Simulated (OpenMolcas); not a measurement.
# singlet NH: a chain of runs

Wanted: a single-point energy (UHF/3-21G), then a single-point energy (CASSCF(2,2)/3-21G), then the energy (CASPT2(2,2)/3-21G), then a single-point energy (SC-NEVPT2(2,2)/3-21G), then a single-point energy (MRCI(2,2)/3-21G) of singlet NH. 

The calculation is run with OpenMolcas 26.06.

## Step 1: The system as given

The species is NH (2 atoms), meant as a singlet with charge 0. SMILES of the parent species: `[NH]`. The bond length is the one measured for the parent species. That shape belongs to the parent species and isn't relaxed for this state.

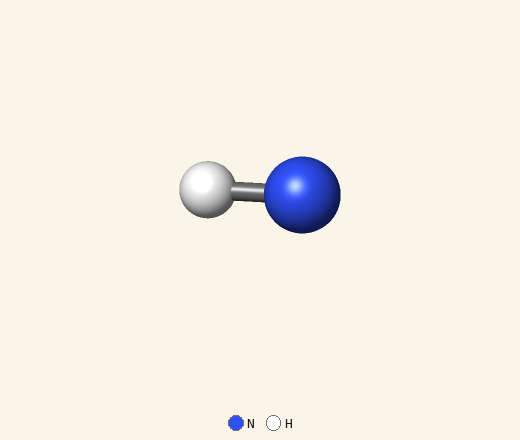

Viewed from a chosen angle; nitrogen blue, hydrogen white.

## Step 2: The energy at UHF/3-21G (run 1)

Input file input.xyz:

```xyz
2

N      0.000000     0.000000     0.000000
H      0.000000     0.000000     1.036210
```

Input file step1.inp:

```
* HN Hartree-Fock

&GATEWAY
 BasLib = $CurrDir
 Coord = input.xyz
 Basis = 3-21G
 Group = NoSym

&SEWARD

&SCF
 UHF
 Scramble = 0.25
 PrOrbitals = 1 1
```

The basis set 3-21G is read from a file made from the Basis Set Exchange's data (not shown).

The run is started by

```bash
export MOLCAS_MEM=1860
pymolcas step1.inp > step1.log
```

What it wrote, shortened:

```text
--- Start Module: gateway ---
[...]
--- Stop Module: gateway /rc=_RC_ALL_IS_WELL_ ---
--- Start Module: seward ---
[...]
      Basis functions           11
--- Stop Module: seward /rc=_RC_ALL_IS_WELL_ ---
--- Start Module: scf ---
[...]
       Convergence after  19 Iterations
[...]
::    Total SCF energy                                -54.6192862215
[...]
      Total spin, S                                     0.6180339887
[...]
      Total electronic charge=    8.000000
      Total            charge=   -0.000000
[...]
      Dipole Moment (debye):
      Origin of the operator (angstrom)=    0.0000    0.0000    0.0696
                   X=  2.3744E-06               Y= -1.1499E-06               Z=  1.7932E+00           Total=  1.7932E+00
      Quadrupole Moment (debye*angstrom):
[...]
--- Stop Module: scf /rc=_RC_ALL_IS_WELL_ ---
[...]
```

Run time: 1.8 s. Hardware: 1 thread of Arm Neoverse V1, shared host; peak memory 0.37 GiB.

## Step 3: The energy at CASSCF(2,2)/3-21G (run 2)

input.xyz is that of step 2.

Input file step2.inp:

```
* HN CASSCF
&GATEWAY
BASLIB=$CurrDir
COORD=input.xyz
BASIS=3-21G
GROUP=NoSym
&SEWARD
&RASSCF
FILEORB=$CurrDir/step1.UnaOrb
SPIN=1
NACTEL=2 0 0
INACTIVE=3
RAS2=2
ORBLISTING=Nothing
```

The basis set 3-21G is read from a file made from the Basis Set Exchange's data (not shown).

The run is started by

```bash
export MOLCAS_MEM=1860
pymolcas step2.inp > step2.log
```

What it wrote, shortened:

```text
--- Start Module: gateway ---
[...]
--- Stop Module: gateway /rc=_RC_ALL_IS_WELL_ ---
--- Start Module: seward ---
[...]
      Basis functions           11
--- Stop Module: seward /rc=_RC_ALL_IS_WELL_ ---
--- Start Module: rasscf ---
[...]
      Number of active orbitals                  2
[...]
      Spin quantum number                      0.0
[...]
      Active orbitals                            2
[...]
      Number of CSFs                             3
[...]
      Number of root(s) required                 1
[...]
      Convergence after  7 iterations
[...]
      printout of CI-coefficients larger than  0.05 for root  1
      energy=     -54.583856
      conf/sym  11     Coeff  Weight
             2  ud   1.00000 1.00000
      Natural orbitals and occupation numbers for root  1
      sym 1:   1.000000   1.000000
      ************************************************************************************************************************
      *                                                    Final results                                                     *
[...]
::    RASSCF root number  1 Total energy:    -54.58385598
[...]
      Total electronic charge=    8.000000
      Total            charge=   -0.000000
[...]
      Dipole Moment (debye):
      Origin of the operator (angstrom)=    0.0000    0.0000    0.0696
                   X= -1.2022E-05               Y=  5.4210E-05               Z=  1.8079E+00           Total=  1.8079E+00
      Quadrupole Moment (debye*angstrom):
[...]
--- Stop Module: rasscf /rc=_RC_ALL_IS_WELL_ ---
[...]
```

Wall time 1.6 s (1 thread of Arm Neoverse V1, shared host); peak memory 0.37 GiB.

## Step 4: The energy at CASPT2(2,2)/3-21G (run 3)

input.xyz is that of step 3.

Input file step3.input:

```
&gateway
 baslib
 $CurrDir
 coord
 input.xyz
 basis
 3-21G
 group
 NoSym

&seward

&rasscf
 fileorb
 $CurrDir/step2.RasOrb
 spin
 1
 nactel
 2 0 0
 inactive
 3
 ras2
 2
 orblisting
 Nothing

&caspt2
 imaginary
 0.1
 frozen
 1
```

The basis set 3-21G is read from a file made from the Basis Set Exchange's data (not shown).

The run is started by

```bash
export MOLCAS_MEM=1860
pymolcas step3.input > step3.log
```

What it wrote, shortened:

```text
--- Start Module: gateway ---
[...]
--- Stop Module: gateway /rc=_RC_ALL_IS_WELL_ ---
[...]
      Basis functions           11
[...]
--- Start Module: rasscf ---
[...]
      Number of active orbitals                  2
[...]
      Spin quantum number                      0.0
[...]
      Active orbitals                            2
[...]
      Number of CSFs                             3
[...]
      Number of root(s) required                 1
[...]
      Convergence after  4 iterations
[...]
      printout of CI-coefficients larger than  0.05 for root  1
      energy=     -54.583856
      conf/sym  11     Coeff  Weight
             2  ud   1.00000 1.00000
      Natural orbitals and occupation numbers for root  1
      sym 1:   1.000000   1.000000
      ************************************************************************************************************************
      *                                                    Final results                                                     *
[...]
::    RASSCF root number  1 Total energy:    -54.58385598
[...]
      Total electronic charge=    8.000000
      Total            charge=   -0.000000
[...]
      Dipole Moment (debye):
      Origin of the operator (angstrom)=    0.0000    0.0000    0.0696
                   X= -2.4141E-06               Y=  1.0872E-05               Z=  1.8079E+00           Total=  1.8079E+00
      Quadrupole Moment (debye*angstrom):
[...]
--- Stop Module: rasscf /rc=_RC_ALL_IS_WELL_ ---
--- Start Module: caspt2 ---
[...]
 ###    WARNING: User changed nr of frozen orbitals.                         ###
 ###############################################################################
[...]
      E2 (Variational):          -0.0574013314
      Total energy:             -54.6412573132
[...]
      Reference weight:           0.98340
[...]
::    CASPT2 Root  1     Total energy:    -54.64125731
[...]
--- Stop Module: caspt2 /rc=_RC_ALL_IS_WELL_ ---
[...]
```

Run time: 1.6 s. Hardware: 1 thread of Arm Neoverse V1, shared host; peak memory 0.37 GiB.

## Step 5: A single-point energy at SC-NEVPT2(2,2)/3-21G (run 4)

input.xyz is that of step 4.

Input file step4.input:

```
* HN NEVPT2

&gateway
  baslib=$CurrDir
  coord=input.xyz
  basis=3-21G
  group=NoSym

&seward

&rasscf
  fileorb=$CurrDir/step2.RasOrb
  spin=1
  nactel=2 0 0
  inactive=3
  ras2=2
  orblisting=Nothing

&caspt2
  sc-nevpt2
  frozen=1
```

The basis set 3-21G is read from a file made from the Basis Set Exchange's data (not shown).

The run is started by

```bash
export MOLCAS_MEM=1860
pymolcas step4.input > step4.log
```

What it wrote, shortened:

```text
--- Start Module: gateway ---
[...]
--- Stop Module: gateway /rc=_RC_ALL_IS_WELL_ ---
[...]
      Basis functions           11
[...]
--- Start Module: rasscf ---
[...]
      Number of active orbitals                  2
[...]
      Spin quantum number                      0.0
[...]
      Active orbitals                            2
[...]
      Number of CSFs                             3
[...]
      Number of root(s) required                 1
[...]
      Convergence after  4 iterations
[...]
      printout of CI-coefficients larger than  0.05 for root  1
      energy=     -54.583856
      conf/sym  11     Coeff  Weight
             2  ud   1.00000 1.00000
      Natural orbitals and occupation numbers for root  1
      sym 1:   1.000000   1.000000
      ************************************************************************************************************************
      *                                                    Final results                                                     *
[...]
::    RASSCF root number  1 Total energy:    -54.58385598
[...]
      Total electronic charge=    8.000000
      Total            charge=   -0.000000
[...]
      Dipole Moment (debye):
      Origin of the operator (angstrom)=    0.0000    0.0000    0.0696
                   X= -2.4141E-06               Y=  1.0872E-05               Z=  1.8079E+00           Total=  1.8079E+00
      Quadrupole Moment (debye*angstrom):
[...]
--- Stop Module: rasscf /rc=_RC_ALL_IS_WELL_ ---
--- Start Module: caspt2 ---
[...]
 ###    WARNING: User changed nr of frozen orbitals.                         ###
 ###############################################################################
[...]
      E2 (Variational):          -0.0548366452
[...]
      E2 (Variational):          -0.0548366452
      Total energy:             -54.6386926270
[...]
      Reference weight:           0.98479
[...]
::    SC-NEVPT2 Root  1     Total energy:    -54.63869263
[...]
--- Stop Module: caspt2 /rc=_RC_ALL_IS_WELL_ ---
[...]
```

Run time: 1.6 s. Hardware: 1 thread of Arm Neoverse V1, shared host; peak memory 0.37 GiB.

## Step 6: The energy at MRCI(2,2)/3-21G (run 5)

input.xyz is that of step 5.

Input file step5.inp:

```
* HN MRCI

&GATEWAY
 BasLib
 $CurrDir
 Coord
 input.xyz
 Basis
 3-21G
 Group
 NoSym

&SEWARD

&RASSCF
 FileOrb
 $CurrDir/step2.RasOrb
 Spin
 1
 Nactel
 2 0 0
 Inactive
 3
 Ras2
 2
 OrbListing
 Nothing

&MOTRA
 LumOrb
 Frozen
 1

&GUGA
 Electrons
 6
 Spin
 1
 Inactive
 2
 Active
 2
 CIAll
 1

&MRCI
 SDCI
```

The basis set 3-21G is read from a file made from the Basis Set Exchange's data (not shown).

The run is started by

```bash
export MOLCAS_MEM=1860
pymolcas step5.inp > step5.log
```

What it wrote, shortened:

```text
--- Start Module: gateway ---
[...]
--- Stop Module: gateway /rc=_RC_ALL_IS_WELL_ ---
[...]
      Basis functions           11
[...]
      Number of active orbitals                  2
[...]
      Spin quantum number                      0.0
[...]
      Active orbitals                            2
[...]
      Number of CSFs                             3
[...]
      Number of root(s) required                 1
[...]
      Convergence after  4 iterations
[...]
      printout of CI-coefficients larger than  0.05 for root  1
      energy=     -54.583856
      conf/sym  11     Coeff  Weight
             2  ud   1.00000 1.00000
      Natural orbitals and occupation numbers for root  1
      sym 1:   1.000000   1.000000
      ************************************************************************************************************************
      *                                                    Final results                                                     *
[...]
::    RASSCF root number  1 Total energy:    -54.58385598
[...]
      Dipole Moment (debye):
      Origin of the operator (angstrom)=    0.0000    0.0000    0.0696
                   X= -2.4141E-06               Y=  1.0872E-05               Z=  1.8079E+00           Total=  1.8079E+00
      Quadrupole Moment (debye*angstrom):
[...]
      *** WARNING: Default frozen orbitals is overwritten by user input.
      *** Default values:   1
[...]
--- Start Module: guga ---
[...]
--- Stop Module: guga /rc=_RC_ALL_IS_WELL_ ---
--- Start Module: mrci ---
[...]
       (But an ACPF correction will be computed)
       USE THE DEFAULT ACPF G-VALUE GFAC=  0.33333333333333331
[...]
                      CI ENERGY:   -54.64882531
[...]
                ACPF CORRECTION:    -0.00100237
[...]
      Total electronic charge=    8.000000
      Total            charge=   -0.000000
[...]
     ACPF CORRECTION:     -0.00100237
[...]
  CI State   1     Total energy:    -54.64882531     QDav:     -0.00151524     QACPF:     -0.00100237
[...]
--- Stop Module: mrci /rc=_RC_ALL_IS_WELL_ ---
[...]
```

Run time: 1.7 s. Hardware: 1 thread of Arm Neoverse V1, shared host; peak memory 0.37 GiB.

## Step 7: Summary of results

| quantity | value |
| --- | --- |
| run 1, UHF/3-21G: total energy | -54.61929 Eh |
| run 1, UHF/3-21G: dipole moment | 1.79 D |
| run 1, UHF/3-21G: HOMO energy | -13.31 eV |
| run 1, UHF/3-21G: LUMO energy | 4.08 eV |
| run 1, UHF/3-21G: HOMO–LUMO gap | 17.40 eV |
| run 1, UHF/3-21G: ⟨S²⟩ | 1.000 |
| run 2, CASSCF(2,2)/3-21G: total energy | -54.58386 Eh |
| run 2, CASSCF(2,2)/3-21G: dipole moment (CASSCF density) | 1.81 D |
| run 3, CASPT2(2,2)/3-21G: total energy | -54.64126 Eh |
| run 3, CASPT2(2,2)/3-21G: dipole moment (CASSCF density) | 1.81 D |
| run 4, SC-NEVPT2(2,2)/3-21G: total energy | -54.63869 Eh |
| run 4, SC-NEVPT2(2,2)/3-21G: dipole moment (CASSCF density) | 1.81 D |
| run 5, MRCI(2,2)/3-21G: total energy | -54.64883 Eh |
| run 5, MRCI(2,2)/3-21G: dipole moment (CASSCF density) | 1.81 D |

What this shows: ⟨S²⟩ (run 1, UHF/3-21G) is 1.00 where a pure singlet has 0.00: the reference is spin-contaminated.
